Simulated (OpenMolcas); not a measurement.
**singlet [PO2]+ at 4 levels**

We compute a comparison of 4 runs (M06-2X/STO-3G, PBE0/STO-3G, SVWN5/STO-3G, CISD/STO-3G) of singlet [PO2]+. 

The calculation is run with OpenMolcas 26.06.

2 further runs of the same task are left out: 1 for a known fault of the program, 1 that didn't finish.

### Step 1. The molecule

[PO2]+: 3 atoms, total charge +1, spin state singlet. SMILES of the parent species: `[O]P=O`. Geometry: relaxed at GFN2-xTB. That shape belongs to the parent species and isn't relaxed for this state.

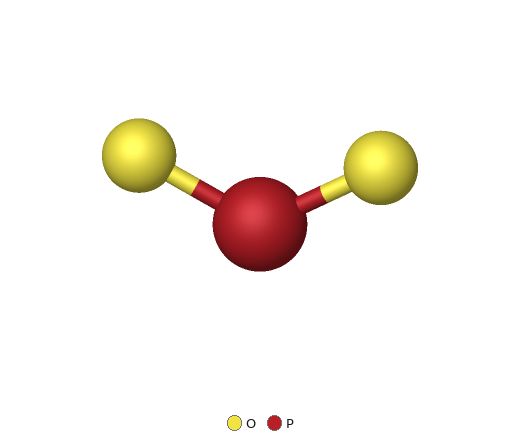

Viewed from a chosen angle; oxygen yellow, phosphorus red.

### Step 2. The energy at M06-2X/STO-3G (run 1)

File test.input:

```
&GATEWAY
 BasLib=$CurrDir
 Coord
 3
 bohr
 O      0.62684105     2.31739004     0.60030930
 P     -0.76333597     0.14556560    -0.40086760
 O      0.13649492    -2.46295565    -0.19944170
 Basis=STO-3G
 Group=NoSym

&SEWARD
 GridInput
 Grid=UltraFine
 End of Grid

&SCF
 Charge=1
 KSDFT=M062X
 Thresholds=1e-10 1e-07 1e-07 1e-05
 PrOrbitals=1 1
```

The basis set STO-3G is read from a file made from the Basis Set Exchange's data (not shown).

Run with:

```bash
$ export MOLCAS_MEM=1860
$ pymolcas test.input > test.log
```

Log:

```text
--- Start Module: gateway ---
[...]
--- Stop Module: gateway /rc=_RC_ALL_IS_WELL_ ---
--- Start Module: seward ---
[...]
      Basis functions           19
--- Stop Module: seward /rc=_RC_ALL_IS_WELL_ ---
--- Start Module: scf ---
[...]
       Convergence after  19 Iterations
[...]
::    Total KS-DFT energy                            -485.4225050115
[...]
      Total spin, S                                     0.0000000000
[...]
      Total electronic charge=   30.000000
      Total            charge=    1.000000
[...]
      Dipole Moment (debye):
      Origin of the operator (angstrom)=   -0.0961    0.0183   -0.0505
                   X= -1.5417E+00               Y=  2.9365E-01               Z= -8.0969E-01           Total=  1.7660E+00
      Center of Charge (angstrom)
[...]
--- Stop Module: scf /rc=_RC_ALL_IS_WELL_ ---
[...]
```

Wall time 5.4 s (1 thread of Arm Neoverse V1, shared host); peak memory 0.37 GiB.

### Step 3. The energy at PBE0/STO-3G (run 2)

File test.inp:

```
* O2P Kohn-Sham DFT

&gateway
 baslib
 $CurrDir
 coord
 3
 bohr
 O      0.62684105     2.31739004     0.60030930
 P     -0.76333597     0.14556560    -0.40086760
 O      0.13649492    -2.46295565    -0.19944170
 basis
 STO-3G
 group
 NoSym

&seward
 gridinput
 Grid=UltraFine
 End of Grid

&scf
 charge
 1
 ksdft
 PBE0
 thresholds
 1e-10 1e-07 1e-07 1e-05
 prorbitals
 1 1
```

The basis set STO-3G is read from a file made from the Basis Set Exchange's data (not shown).

Run with:

```bash
$ export MOLCAS_MEM=1860
$ pymolcas test.inp > test.log
```

Log:

```text
--- Start Module: gateway ---
[...]
--- Stop Module: gateway /rc=_RC_ALL_IS_WELL_ ---
--- Start Module: seward ---
[...]
      Basis functions           19
--- Stop Module: seward /rc=_RC_ALL_IS_WELL_ ---
--- Start Module: scf ---
[...]
       Convergence after  21 Iterations
[...]
::    Total KS-DFT energy                            -485.1717809660
[...]
      Total spin, S                                     0.0000000000
[...]
      Total electronic charge=   30.000000
      Total            charge=    1.000000
[...]
      Dipole Moment (debye):
      Origin of the operator (angstrom)=   -0.0961    0.0183   -0.0505
                   X= -1.4202E+00               Y=  2.7046E-01               Z= -7.4588E-01           Total=  1.6268E+00
      Center of Charge (angstrom)
[...]
--- Stop Module: scf /rc=_RC_ALL_IS_WELL_ ---
[...]
```

It took 4.8 s on 1 thread of Arm Neoverse V1, shared host; peak memory 0.37 GiB.

Run 3 isn't shown in full; the table further down has it.

### Step 4. A single-point energy at CISD/STO-3G (run 4)

File test.inp:

```
&GATEWAY
BasLib=$CurrDir
Coord
3
bohr
O      0.62684105     2.31739004     0.60030930
P     -0.76333597     0.14556560    -0.40086760
O      0.13649492    -2.46295565    -0.19944170
Basis=STO-3G
Group=NoSym
&SEWARD
&SCF
Charge=1
Thresholds=1e-10 1e-07 1e-07 1e-05
PrOrbitals=1 1
&MOTRA
Frozen=7
&GUGA
Electrons=16
Spin=1
Inactive=8
Active=0
CIAll=1
&CPF
SDCI
```

The basis set STO-3G is read from a file made from the Basis Set Exchange's data (not shown).

Run with:

```bash
$ export MOLCAS_MEM=1860
$ pymolcas test.inp > test.log
```

Log:

```text
--- Start Module: gateway ---
[...]
--- Stop Module: gateway /rc=_RC_ALL_IS_WELL_ ---
[...]
      Basis functions           19
[...]
       Convergence after  22 Iterations
[...]
::    Total SCF energy                               -484.1528175986
[...]
      Total spin, S                                     0.0000000000
[...]
      *** WARNING: Default frozen orbitals is overwritten by user input.
      *** Default values:   7
[...]
--- Start Module: guga ---
[...]
--- Stop Module: guga /rc=_RC_ALL_IS_WELL_ ---
--- Start Module: cpf ---
[...]
      Active orbitals                            0       0
[...]
      Spin quantum number                      0.0
[...]
     FINAL CI ENERGY          -484.37390432
     FINAL CORRELATION ENERGY   -0.22108672  REFERENCE ENERGY    -484.15281760
[...]
     REL. CI ENERGY           -484.37390432
[...]
      Total electronic charge=   30.000000
      Total            charge=    1.000000
[...]
      Dipole Moment (debye):
      Origin of the operator (angstrom)=   -0.0961    0.0183   -0.0505
                   X= -1.0786E+00               Y=  2.0573E-01               Z= -5.6643E-01           Total=  1.2356E+00
      Quadrupole Moment (debye*angstrom):
[...]
--- Stop Module: cpf /rc=_RC_ALL_IS_WELL_ ---
[...]
```

Run time: 1.9 s. Hardware: 1 thread of Arm Neoverse V1, shared host; peak memory 0.37 GiB.

### Step 5. All runs side by side

```tsv
run	level	integration grid	frozen core orbitals	energy (Eh)	HOMO energy (eV)	LUMO energy (eV)	HOMO–LUMO gap (eV)	wall time
1	M06-2X/STO-3G	UltraFine	–	-485.422505	-17.03	-10.50	6.52	5.4 s
2	PBE0/STO-3G	UltraFine	–	-485.171781	-15.59	-11.77	3.82	4.8 s
3	SVWN5/STO-3G	UltraFine	–	-483.098798	-13.99	-12.83	1.16	4.8 s
4	CISD/STO-3G	–	7	-484.373904	-19.15	-7.23	11.92	1.9 s
```

### Step 6. Results

| quantity | value |
| --- | --- |
| run 4: total energy | -484.37390 Eh |
| run 4: HOMO energy (Hartree–Fock orbitals) | -19.15 eV |
| run 4: LUMO energy (Hartree–Fock orbitals) | -7.23 eV |
| run 4: HOMO–LUMO gap (Hartree–Fock orbitals) | 11.92 eV |
| run 4: correlation energy (7 core orbitals frozen) | -221.1 mEh |

What this shows: Over runs 1, 2, 3 the HOMO–LUMO gap runs from 1.16 eV (SVWN5/STO-3G) to 6.52 eV (M06-2X/STO-3G). Totals of different functionals can't be ranked against each other. In runs 1, 2, 3, 4 the basis is minimal, so the values are rough. All runs together took 17 s, the longest 5.4 s.
